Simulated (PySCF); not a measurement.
## C₂H₉NOSi: a changed input and its effect

System: C₂H₉NOSi, SMILES CCO[SiH2]N.
Method of run 1: GIAO PBE0/pcSseg-1 NMR shielding, non-relativistic, gas phase (PySCF 2.14.0).

The geometry comes from this level: GFN2-xTB. Text and figures count atoms from 1; the logs count them from 0 in places.

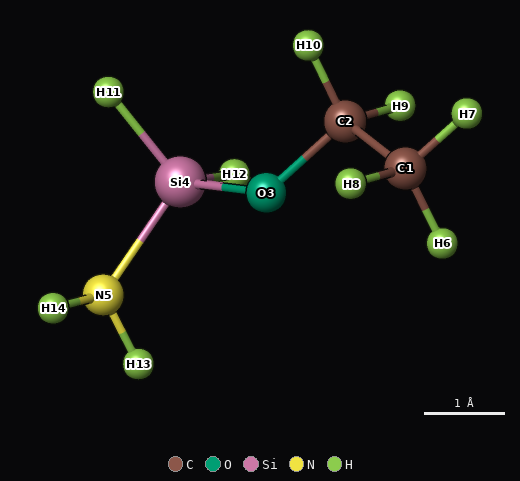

Fig. 1: The structure (ball-and-stick view, seen at a tilt; atoms are numbered from 1 in the order of the input).

**Input, run 1**
```
{"job": {"kind": "nmr", "xc": "PBE0", "basis": "pcSseg-1", "pop": true, "scf": {"conv": 1e-06}}, "charge": 0, "multiplicity": 1}
C     -2.207213     0.719907    -0.138007
C     -1.163892    -0.169255     0.523216
O      0.080732     0.045354    -0.075650
Si     1.520176    -0.639780     0.248052
N      2.698074     0.016789    -0.815017
H     -2.272128     0.489120    -1.198293
H     -3.178749     0.560703     0.321922
H     -1.926454     1.764368    -0.028357
H     -1.444014    -1.225571     0.419014
H     -1.098926     0.054824     1.595934
H      1.948975    -0.324869     1.611277
H      1.474385    -2.081287     0.000641
H      2.622269    -0.197486    -1.796136
H      2.946087     0.986711    -0.705696
```

The first line tells a small driver script what to run in PySCF; the rest is the geometry in Å.

Launched with:
```bash
OMP_NUM_THREADS=1 python <driver script> task.json out
```

Hardware: 1 CPU thread, shared host.

**Output (run 1)**
```
final grid: 104896 points
cycle   1  E = -500.6425310629  dE =  4.259e-01  |g| = 7.586e-01  |ddm| = 3.139e+00
cycle   2  E = -500.5038410002  dE =  1.387e-01  |g| = 1.142e+00  |ddm| = 1.622e+00
cycle   3  E = -500.7494932846  dE = -2.457e-01  |g| = 1.058e-01  |ddm| = 1.143e+00
cycle   4  E = -500.7512545127  dE = -1.761e-03  |g| = 4.706e-02  |ddm| = 1.015e-01
cycle   5  E = -500.7516953372  dE = -4.408e-04  |g| = 8.906e-03  |ddm| = 3.550e-02
cycle   6  E = -500.7517105398  dE = -1.520e-05  |g| = 2.996e-03  |ddm| = 7.663e-03
cycle   7  E = -500.7517125788  dE = -2.039e-06  |g| = 2.685e-04  |ddm| = 2.170e-03
cycle   8  E = -500.7517125951  dE = -1.625e-08  |g| = 8.761e-05  |ddm| = 3.620e-04
converged SCF energy = -500.7517125951

GIAO shielding tensors (ppm)
atom      isotropic    diamagn.    paramagn.     s11        s22        s33       span
  0 C      166.159     247.011     -80.852    148.727    164.178    185.571     36.844
  1 C      126.957     242.560    -115.602    100.332    113.186    167.355     67.023
  2 O      275.243     402.617    -127.374    250.427    268.163    307.139     56.711
  3 Si     385.853     881.372    -495.520    343.790    392.118    421.650     77.860
  4 N      239.768     319.934     -80.166    224.305    233.946    261.053     36.748
  5 H       30.256      29.909       0.347     26.737     28.577     35.453      8.715
  6 H       30.774      27.981       2.794     26.969     27.822     37.532     10.562
  7 H       30.256      29.911       0.345     26.736     28.581     35.450      8.714
  8 H       27.802      30.321      -2.519     22.657     27.982     32.767     10.110
  9 H       27.804      30.324      -2.520     22.655     27.986     32.770     10.116
 10 H       27.038      30.336      -3.298     23.335     25.416     32.363      9.028
 11 H       27.038      30.335      -3.297     23.330     25.420     32.362      9.032
 12 H       30.765      32.052      -1.287     24.399     26.627     41.268     16.869
 13 H       30.762      32.047      -1.285     24.404     26.614     41.267     16.863
```

For run 2 the input was changed thus:
```diff
-"basis": "pcSseg-1"
+"basis": "6-311+G(2d,p)"
-"scf": {"conv": 1e-06}
+"grid": 3
```

What does this change do to the results?

The total energy of run 2 is 72.2 kcal/mol lower, which measures the change of settings and not a stability. The HOMO goes from −7.56 to −7.67 eV. The LUMO goes from 1.22 to 0.14 eV. Of all shieldings, the largest change is that of Si4, by −9.3 ppm. The SCF takes 13 iterations against 8. The basis functions go from 137 to 197.

**Output (run 2)**
```
coarse grid: 11528 points
cycle   1  E = -500.7521232134  dE =  4.147e-01  |g| = 7.786e-01  |ddm| = 2.842e+00
cycle   2  E = -500.5817337510  dE =  1.704e-01  |g| = 1.221e+00  |ddm| = 1.415e+00
cycle   3  E = -500.8638397930  dE = -2.821e-01  |g| = 1.191e-01  |ddm| = 9.620e-01
cycle   4  E = -500.8659829148  dE = -2.143e-03  |g| = 5.628e-02  |ddm| = 1.175e-01
cycle   5  E = -500.8666019950  dE = -6.191e-04  |g| = 1.159e-02  |ddm| = 4.163e-02
cycle   6  E = -500.8666272184  dE = -2.522e-05  |g| = 3.572e-03  |ddm| = 9.504e-03
cycle   7  E = -500.8666300196  dE = -2.801e-06  |g| = 3.855e-04  |ddm| = 2.624e-03
final grid: 163672 points
cycle   8  E = -500.8667212219  dE = -4.034e-05  |g| = 1.008e-02  |ddm| = 3.713e-02
cycle   9  E = -500.8667014458  dE =  1.978e-05  |g| = 1.438e-02  |ddm| = 1.324e-02
cycle  10  E = -500.8667400583  dE = -3.861e-05  |g| = 1.414e-03  |ddm| = 8.398e-03
cycle  11  E = -500.8667404657  dE = -4.074e-07  |g| = 2.651e-04  |ddm| = 1.192e-03
cycle  12  E = -500.8667404804  dE = -1.470e-08  |g| = 7.466e-05  |ddm| = 2.628e-04
cycle  13  E = -500.8667404814  dE = -9.545e-10  |g| = 2.790e-05  |ddm| = 7.285e-05
converged SCF energy = -500.8667404814

GIAO shielding tensors (ppm)
atom      isotropic    diamagn.    paramagn.     s11        s22        s33       span
  0 C      169.129     245.965     -76.836    151.624    167.382    188.382     36.758
  1 C      129.994     238.262    -108.267    103.920    115.877    170.186     66.267
  2 O      267.530     397.687    -130.157    235.993    267.618    298.979     62.986
  3 Si     376.576     876.890    -500.314    333.350    385.482    410.895     77.545
  4 N      235.424     321.258     -85.834    211.878    236.210    258.183     46.305
  5 H       30.649      30.853      -0.204     27.350     29.068     35.530      8.180
  6 H       30.975      30.235       0.740     27.298     28.133     37.494     10.196
  7 H       30.649      30.849      -0.200     27.349     29.071     35.527      8.178
  8 H       27.967      29.948      -1.981     22.955     28.255     32.691      9.736
  9 H       27.968      29.948      -1.980     22.952     28.259     32.694      9.742
 10 H       26.906      29.295      -2.388     23.347     25.429     31.943      8.596
 11 H       26.906      29.294      -2.388     23.343     25.433     31.941      8.598
 12 H       31.226      33.227      -2.000     25.571     27.411     40.697     15.127
 13 H       31.224      33.225      -2.001     25.574     27.400     40.697     15.123
```

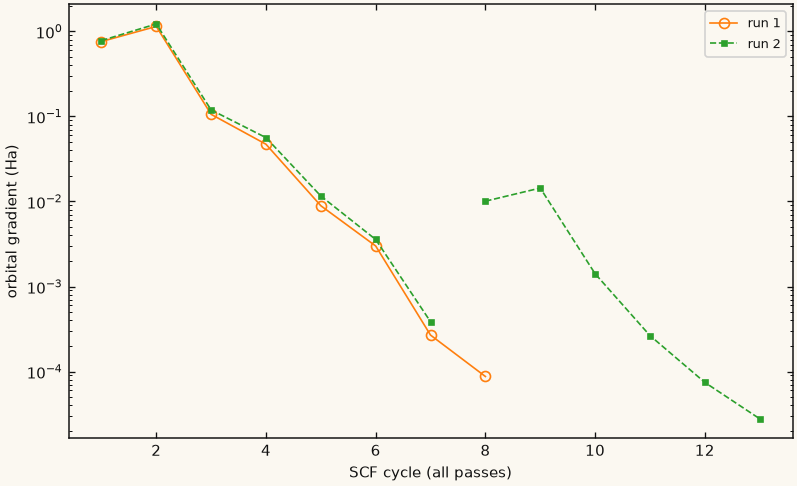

Fig. 2: Convergence of the two runs: orbital gradient against the SCF cycle. A break in a curve parts two SCF passes (coarse and final grid). Run 1 takes 8 cycles in all, and run 2 takes 13.

**The two runs side by side**

```csv
quantity,run 1,run 2
outcome,converged,converged
total energy (hartree),−500.751713,−500.866740
HOMO (eV),−7.56,−7.67
LUMO (eV),1.22,0.14
dipole moment (D),1.11,1.13
shielding of C1 (ppm),166.2,169.1
shielding of C2 (ppm),127.0,130.0
shielding of O3 (ppm),275.2,267.5
shielding of Si4 (ppm),385.9,376.6
shielding of N5 (ppm),239.8,235.4
shielding of H13 (ppm),30.8,31.2
shielding of H14 (ppm),30.8,31.2
SCF iterations,8,13
basis functions,137,197
wall time (shared host),46 s,59 s
```

Hardware used for the timed runs behind this: one thread of Intel Xeon at 2.5 GHz. The machines were shared with other jobs.
